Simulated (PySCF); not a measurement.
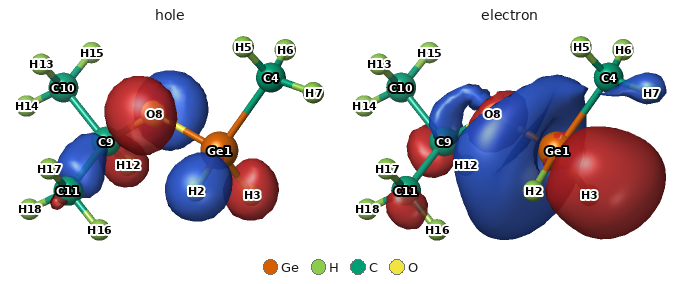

Figure. GeH2Me(OiPr) (C4H12GeO). Leading natural transition orbital pair of S₁ (TDA singlet states); the surfaces enclose about 70 % of each orbital's density.

Computed with PySCF, LC-wPBE/def2-SVP, geometry: GFN2-xTB. No frequency check shows the geometry to be a minimum. GFN2-xTB bond lengths at metals and heavier atoms can be off by up to 0.1 Å and shapes distorted, which carries into these values. Without diffuse functions Rydberg states are missing, so the states' numbers hold for this basis only.

Geometry (Å), atoms numbered from 1:

```
Ge1      1.0955   -0.3676   -0.1102
H2       1.1240   -1.5441    0.8461
H3       1.2018   -0.9348   -1.5139
C4       2.4008    1.0275    0.3205
H5       2.2146    1.4108    1.3208
H6       2.3134    1.8538   -0.3795
H7       3.4175    0.6462    0.2822
O8      -0.4259    0.4891    0.0407
C9      -1.7211    0.0669   -0.3342
C10     -2.6762    1.2148   -0.0183
C11     -2.1339   -1.2078    0.3930
H12     -1.7385   -0.1250   -1.4181
H13     -2.6778    1.4048    1.0521
H14     -3.6838    0.9681   -0.3416
H15     -2.3484    2.1171   -0.5279
H16     -1.4691   -2.0241    0.1120
H17     -2.0634   -1.0546    1.4676
H18     -3.1551   -1.4757    0.1345
```

Where does the state lie, and where do hole and electron sit?

Answer. 7.75 eV (160 nm), f = 0.000 (very weak); the leading pair carries 98 %; hole on O8 (53 %), Ge1 (12 %) and H2 (9 %), electron on Ge1 (46 %), O8 (14 %) and H2 and H3 (7 % each); their centroids lie 1.0 Å apart. In canonical orbitals it is mainly HOMO → LUMO (81 %). The HOMO–LUMO gap is 13.45 eV.

Run time: the PySCF run behind this (18 atoms in its input) took 13 min on one thread of AMD EPYC (Zen 3). The host was shared, so the time is rough.
